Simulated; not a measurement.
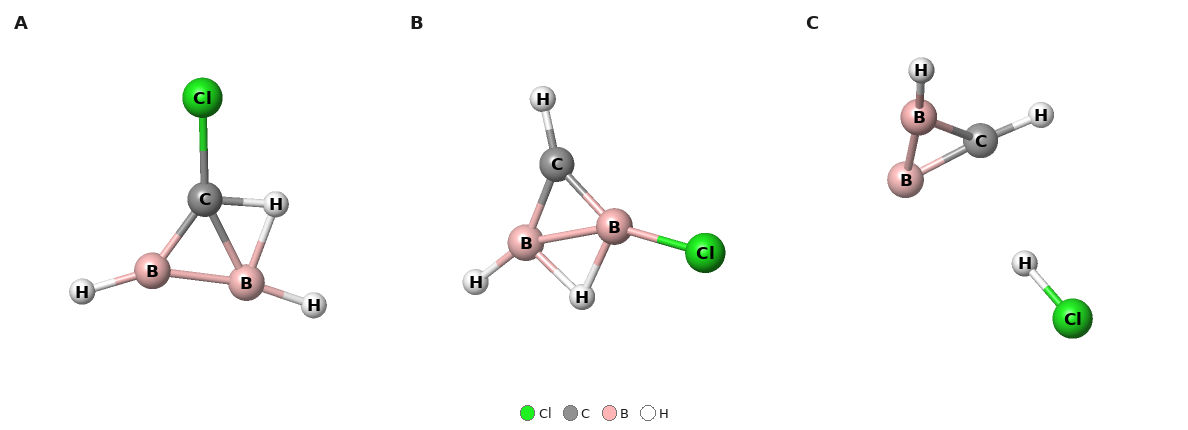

3 stationary structures of one formula. Geometries: PBE0-D4/def2-TZVP. Electronic energies: B3LYP-D4/def2-TZVPP, without zero-point energy. No frequency run is at hand to confirm each as a minimum. Each is one conformer, not always the lowest.

**Which structure is the most stable?**

B is lowest (Cs); A lies 263.1 kJ/mol above it (Cs), C lies 344.0 kJ/mol above it (C1).

Run times: 3 timed runs behind this (B3LYP-D4/def2-TZVPP; inputs of 7 atoms) needed 2 to 2.1 s of wall time each, on 2 threads of Arm Neoverse V2. The hosts were shared, and the program was a development build.
